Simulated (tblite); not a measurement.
# Geometry relaxation, with input and output: GaAs2H4O2 (part 1 of 2)

The run: geometry relaxation of GaAs2H4O2, multiplicity 2. Method and program: GFN2-xTB geometry optimisation, gas phase (tblite 0.8.0).

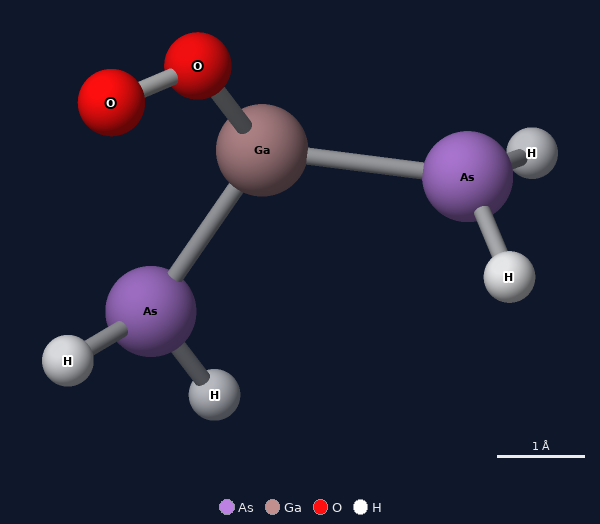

Fig. 1: The starting structure (ball-and-stick view, seen at a tilt). Sticks mark near contacts. Bond lengths as drawn: As–Ga 2.41 Å, As–H 1.47 to 1.51 Å, Ga–O 1.89 Å and O–O 1.30 Å.

### Input
```
{"job": {"kind": "relax", "xc": "GFN2-xTB", "basis": "xTB"}, "charge": 0, "multiplicity": 2}
As    -1.669272    -1.459133    -1.313082
Ga    -0.045327    -0.360572     0.088917
As    -0.498635     1.937820     0.642424
O      1.764963    -0.790753    -0.239822
O      2.171301    -1.419357    -1.307705
H     -1.182539    -1.949788    -2.608548
H     -3.062741    -0.870132    -1.279785
H     -1.404998     2.178875     1.830672
H     -0.671169     2.869627    -0.530765
```

The first line tells a small driver script what to run in tblite; the rest is the geometry in Å.

Run on 1 CPU thread, shared host.

Run as:
```bash
OMP_NUM_THREADS=1 python <driver script> task.json out
```

### Output
```
step      E/eV     max force
  0    -432.26054    2.823
  1    -432.63116    2.804
  2    -433.51237    2.860
  3    -434.02343    3.585
  4    -434.33684    3.284
  5    -434.82075    1.226
  6    -435.00097    1.954
  7    -435.15111    1.919
  8    -435.25149    0.911
  9    -435.29701    1.101
 10    -435.44119    2.033
 11    -435.58345    2.506
 12    -435.70043    2.197
 13    -435.82525    1.787
 14    -435.92878    0.983
 15    -435.97626    0.613
 16    -435.99055    0.557
 17    -436.01089    0.493
 18    -436.02479    0.426
 19    -436.03829    0.464
 20    -436.05001    0.437
 21    -436.06380    0.316
 22    -436.07220    0.299
 23    -436.07977    0.286
 24    -436.09006    0.330
 25    -436.09884    0.275
 26    -436.10540    0.246
 27    -436.10836    0.169
 28    -436.11017    0.162
 29    -436.11201    0.164
 30    -436.11451    0.179
 31    -436.11858    0.209
 32    -436.12484    0.230
 33    -436.13085    0.162
 34    -436.13325    0.095
 35    -436.13420    0.093
 36    -436.13550    0.106
 37    -436.13661    0.105
 38    -436.13792    0.132
 39    -436.13971    0.140
 40    -436.14145    0.094
 41    -436.14298    0.092
 42    -436.14450    0.106
 43    -436.14608    0.106
 44    -436.14808    0.100
 45    -436.14910    0.113
 46    -436.15031    0.202
 47    -436.15104    0.099
 48    -436.15168    0.049
 49    -436.15236    0.058
 50    -436.15295    0.064
 51    -436.15352    0.053
 52    -436.15383    0.034
 53    -436.15400    0.032
 54    -436.15422    0.049
 55    -436.15470    0.077
 56    -436.15557    0.109
 57    -436.15687    0.128
 58    -436.15807    0.098
 59    -436.15878    0.055
 60    -436.15909    0.053
 61    -436.15928    0.063
 62    -436.15958    0.056
 63    -436.16042    0.063
 64    -436.16114    0.075
 65    -436.16184    0.065
 66    -436.16210    0.036
 67    -436.16220    0.027
 68    -436.16224    0.024
 69    -436.16229    0.029
 70    -436.16238    0.039
 71    -436.16252    0.052
 72    -436.16270    0.057
 73    -436.16293    0.046
 74    -436.16322    0.050
 75    -436.16352    0.043
 76    -436.16372    0.027
 77    -436.16380    0.023
 78    -436.16388    0.026
 79    -436.16401    0.029
 80    -436.16417    0.032
 81    -436.16432    0.030
 82    -436.16442    0.031
 83    -436.16452    0.028
 84    -436.16469    0.036
 85    -436.16493    0.047
 86    -436.16534    0.052
 87    -436.16583    0.050
 88    -436.16623    0.050
 89    -436.16653    0.046
 90    -436.16679    0.046
 91    -436.16703    0.046
 92    -436.16736    0.068
 93    -436.16795    0.107
 94    -436.16918    0.163
 95    -436.17122    0.199
 96    -436.17514    0.156
 97    -436.17775    0.160
 98    -436.17883    0.153
 99    -436.18100    0.134
100    -436.18177    0.085
101    -436.18263    0.070
102    -436.18375    0.104
103    -436.18457    0.102
104    -436.18533    0.140
105    -436.18629    0.101
106    -436.18718    0.097
107    -436.18839    0.067
108    -436.18883    0.059
109    -436.18906    0.097
110    -436.18941    0.055
111    -436.18973    0.046
112    -436.19023    0.041
113    -436.19048    0.050
114    -436.19064    0.026
115    -436.19074    0.025
116    -436.19079    0.022
117    -436.19084    0.023
118    -436.19090    0.016
119    -436.19094    0.015
120    -436.19097    0.016
121    -436.19101    0.019
122    -436.19108    0.024
123    -436.19120    0.036
124    -436.19141    0.047
125    -436.19172    0.049
126    -436.19215    0.045
127    -436.19271    0.043
128    -436.19335    0.049
129    -436.19399    0.077
130    -436.19455    0.084
131    -436.19502    0.077
132    -436.19502    0.076
133    -436.19554    0.046
134    -436.19568    0.034
135    -436.19590    0.039
136    -436.19580    0.069
137    -436.19616    0.043
138    -436.19629    0.041
139    -436.19673    0.028
140    -436.19691    0.036
141    -436.19737    0.036
142    -436.19773    0.056
143    -436.19743    0.117
144    -436.19817    0.040
145    -436.19837    0.035
146    -436.19895    0.096
147    -436.19930    0.049
148    -436.19979    0.060
149    -436.20106    0.044
150    -436.20122    0.098
151    -436.20161    0.053
152    -436.20182    0.063
153    -436.20205    0.030
154    -436.20214    0.025
155    -436.20222    0.025
156    -436.20231    0.019
157    -436.20250    0.016
158    -436.20266    0.018
159    -436.20276    0.028
160    -436.20288    0.030
161    -436.20298    0.033
162    -436.20309    0.025
163    -436.20318    0.023
164    -436.20327    0.022
165    -436.20332    0.018
166    -436.20334    0.011
167    -436.20335    0.006
```

### Trajectory as extended XYZ (Å, eV, eV/Å), 25 frames, from step=0 to step=167
```
9
Properties=species:S:1:pos:R:3:forces:R:3 step=0 energy=-432.26054
As   -1.6693   -1.4591   -1.3131   -0.2590  -2.1470   1.4390
Ga   -0.0453   -0.3606    0.0889    0.4580   0.0040  -1.0070
As   -0.4986    1.9378    0.6424    2.3830   0.6880   1.3480
O     1.7650   -0.7908   -0.2398   -0.7290   1.4720   2.1960
O     2.1713   -1.4194   -1.3077    0.0540  -1.1120  -1.6850
H    -1.1825   -1.9498   -2.6085   -0.3660   0.6430  -0.7600
H    -3.0627   -0.8701   -1.2798    0.2750   0.4700  -0.9060
H    -1.4050    2.1789    1.8307   -0.7540   0.1720  -0.7080
H    -0.6712    2.8696   -0.5308   -1.0630  -0.1890   0.0840
9
Properties=species:S:1:pos:R:3:forces:R:3 step=7 energy=-435.15111
As   -1.7927   -1.9249   -1.1783    0.0490   0.1340  -0.0230
Ga   -0.0080   -0.3237   -0.2118   -0.0310   0.0970  -0.2270
As   -0.0986    2.1924    0.8701   -0.1620  -0.1230  -0.1990
O     1.8180   -0.7020   -0.1180   -0.0980   1.0250   1.6200
O     1.9329   -1.3897   -1.2538   -0.6350  -0.6800  -1.3000
H    -1.2948   -1.7642   -2.5896    0.0660   0.0770   0.0710
H    -2.8501   -0.8261   -1.4426    0.3960  -0.1070   0.1320
H    -1.4704    2.1582    1.5782    0.2620  -0.2670  -0.2210
H    -0.8347    2.7164   -0.3720    0.1530  -0.1570   0.1470
9
Properties=species:S:1:pos:R:3:forces:R:3 step=14 energy=-435.92878
As   -1.7237   -1.9081   -1.1586    0.2950  -0.1670  -0.0320
Ga    0.1043   -0.3508   -0.3757   -0.2880   0.0800  -0.2030
As   -0.0718    2.1154    0.8164    0.3700  -0.2280  -0.2180
O     1.7772   -0.5660    0.0550    0.4080  -0.3490  -0.2870
O     1.4851   -1.2826   -1.2116   -0.3820   0.6030   0.6760
H    -1.2502   -1.7312   -2.5791    0.0250  -0.0090   0.1310
H    -2.7174   -0.8188   -1.3860   -0.1590   0.3030   0.0240
H    -1.3989    2.0107    1.5005   -0.2370  -0.2430   0.0350
H    -0.8030    2.6680   -0.3786   -0.0310   0.0100  -0.1230
9
Properties=species:S:1:pos:R:3:forces:R:3 step=21 energy=-436.06380
As   -1.7077   -1.9064   -1.1463    0.1450   0.0490  -0.0010
Ga    0.0536   -0.2349   -0.3510    0.0770  -0.1990   0.0400
As   -0.0378    2.0230    0.7434    0.1160   0.2840   0.0740
O     1.7891   -0.5792    0.0882   -0.2310  -0.0630  -0.0750
O     1.3575   -1.1757   -1.1674    0.0400   0.1120  -0.0020
H    -1.2093   -1.7206   -2.5597   -0.0310   0.0240   0.1470
H    -2.6876   -0.7760   -1.3478   -0.0710   0.0780  -0.0390
H    -1.3705    1.8630    1.4415   -0.0350  -0.2060  -0.0920
H    -0.7857    2.6433   -0.4187   -0.0110  -0.0790  -0.0510
9
Properties=species:S:1:pos:R:3:forces:R:3 step=28 energy=-436.11017
As   -1.6848   -1.8616   -1.1108   -0.0840  -0.0060   0.0220
Ga    0.0337   -0.2216   -0.3029    0.1530   0.0020  -0.0520
As   -0.0181    2.0727    0.7365   -0.0330  -0.0300  -0.0100
O     1.7381   -0.6165    0.1104   -0.0050  -0.1030  -0.0150
O     1.3324   -1.1037   -1.1991    0.0250   0.0880   0.0280
H    -1.1870   -1.7001   -2.5183    0.0040   0.0450   0.0600
H    -2.6885   -0.7465   -1.3402    0.0070   0.0070  -0.0100
H    -1.3450    1.7132    1.3682   -0.0270   0.0210  -0.0140
H    -0.7793    2.6007   -0.4615   -0.0400  -0.0230  -0.0100
9
Properties=species:S:1:pos:R:3:forces:R:3 step=35 energy=-436.13420
As   -1.7210   -1.7997   -1.0494    0.0370   0.0470   0.0380
Ga    0.1180   -0.2182   -0.3066   -0.0230  -0.0100   0.0150
As   -0.0612    2.0644    0.7054    0.0030  -0.0170  -0.0220
O     1.7460   -0.7727    0.1535   -0.0060  -0.0060   0.0150
O     1.4022   -0.9867   -1.2614    0.0180  -0.0090  -0.0200
H    -1.1671   -1.6541   -2.4295   -0.0400  -0.0280  -0.0730
H    -2.7227   -0.6962   -1.3429    0.0740   0.0410   0.0380
H    -1.3742    1.6430    1.3277   -0.0220   0.0410  -0.0420
H    -0.8183    2.5567   -0.5145   -0.0400  -0.0590   0.0510
9
Properties=species:S:1:pos:R:3:forces:R:3 step=42 energy=-436.14450
As   -1.7080   -1.7528   -1.0213   -0.0190  -0.0670  -0.0250
Ga    0.1541   -0.2246   -0.3041    0.0170   0.0010   0.0130
As   -0.0817    2.0481    0.6888   -0.0450   0.0570  -0.0440
O     1.7419   -0.8494    0.1679    0.0200   0.0090   0.0180
O     1.4452   -0.9354   -1.2792    0.0080  -0.0130  -0.0100
H    -1.1984   -1.6582   -2.4258   -0.0240  -0.0140  -0.0220
H    -2.6799   -0.6289   -1.3106    0.0290   0.0740   0.0260
H    -1.4018    1.6385    1.2900   -0.0300  -0.0480   0.0890
H    -0.8698    2.4995   -0.5232    0.0430   0.0010  -0.0450
9
Properties=species:S:1:pos:R:3:forces:R:3 step=49 energy=-436.15236
As   -1.7168   -1.7149   -0.9989    0.0250  -0.0300  -0.0270
Ga    0.2047   -0.2331   -0.2926    0.0100  -0.0250   0.0260
As   -0.1316    2.0500    0.6594   -0.0160  -0.0290   0.0210
O     1.7459   -0.9437    0.1808    0.0020   0.0430  -0.0390
O     1.5031   -0.8674   -1.2901    0.0140  -0.0240   0.0380
H    -1.2396   -1.6615   -2.4209   -0.0240   0.0120   0.0310
H    -2.6154   -0.5282   -1.2631   -0.0140   0.0540  -0.0120
H    -1.4353    1.5967    1.2808    0.0250  -0.0080   0.0050
H    -0.9133    2.4386   -0.5729   -0.0220   0.0090  -0.0430
9
Properties=species:S:1:pos:R:3:forces:R:3 step=56 energy=-436.15557
As   -1.7211   -1.7192   -1.0110   -0.0720   0.0640   0.0240
Ga    0.1975   -0.2522   -0.2799    0.0120   0.0020  -0.0100
As   -0.1374    2.0407    0.6548    0.0690   0.0350  -0.0770
O     1.7717   -0.8982    0.1828    0.0060   0.0190  -0.0020
O     1.4946   -0.8981   -1.2787    0.0140  -0.0250   0.0060
H    -1.2553   -1.6535   -2.4307    0.0280   0.0130  -0.0310
H    -2.5957   -0.5004   -1.2591    0.0270  -0.0420   0.0180
H    -1.4257    1.5885    1.2851   -0.0910  -0.0370   0.0430
H    -0.9269    2.4289   -0.5810    0.0070  -0.0310   0.0300
9
Properties=species:S:1:pos:R:3:forces:R:3 step=63 energy=-436.16042
As   -1.7548   -1.6809   -1.0082    0.0280  -0.0320   0.0360
Ga    0.2160   -0.2863   -0.2746   -0.0050   0.0200  -0.0320
As   -0.1539    2.0215    0.6243   -0.0590   0.0150  -0.0190
O     1.8224   -0.8475    0.1895   -0.0210  -0.0020  -0.0010
O     1.5180   -0.9437   -1.2625    0.0140  -0.0200   0.0050
H    -1.2696   -1.6142   -2.4233    0.0180   0.0100  -0.0160
H    -2.5669   -0.4280   -1.2425   -0.0320   0.0440   0.0000
H    -1.4329    1.5484    1.2834    0.0300  -0.0030  -0.0020
H    -0.9768    2.3673   -0.6039    0.0270  -0.0300   0.0280
```

The GFN2-xTB geometry optimisation behind this (9 atoms in its input) needed 1.8 s of wall time on one thread of Intel Xeon 6975P-C. The machine was shared with other jobs.
